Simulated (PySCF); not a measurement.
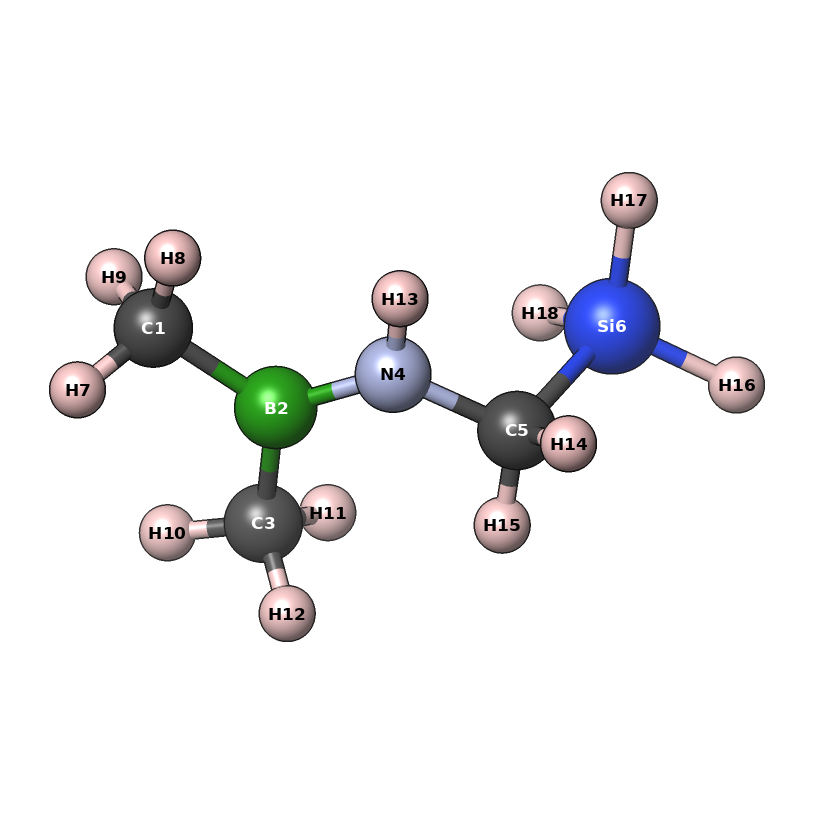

The computed structure is the end point of a GFN2-xTB optimisation. No frequency run is at hand to confirm it as a minimum. Properties computed with B3LYP/pcJ-1 indirect spin-spin coupling, non-relativistic, gas phase (PySCF 2.14.0). Isotopes: 11B, 13C, 1H, 15N, 29Si.

Give the spin–spin coupling constants of these pairs, with the number of bonds between them: N4/C5, Si6/H16, B2/H12, B2/H10, B2/H9, C3/N4, N4/H8, N4/H7.

```tsv
pair	bonds apart	J (Hz)
N4, C5	1	−8.7
Si6, H16	1	−197.9
B2, H12	2	−5.2
B2, H10	2	−4.9
B2, H9	2	−5.2
C3, N4	2	−2.3
N4, H8	3	−3.0
N4, H7	3	−2.5
```

The geometry is semi-empirical. Around B, Si such bond lengths and angles can be off by a tenth of an ångström or more and by several degrees, and values that hang on the shape move with them.

Cost: the B3LYP/pcJ-1 indirect spin-spin coupling run behind this (18 atoms in its input) needed 3 min of wall time on one thread of Arm Neoverse N1, with a peak memory of 1.2 GiB. The host was shared with other jobs.
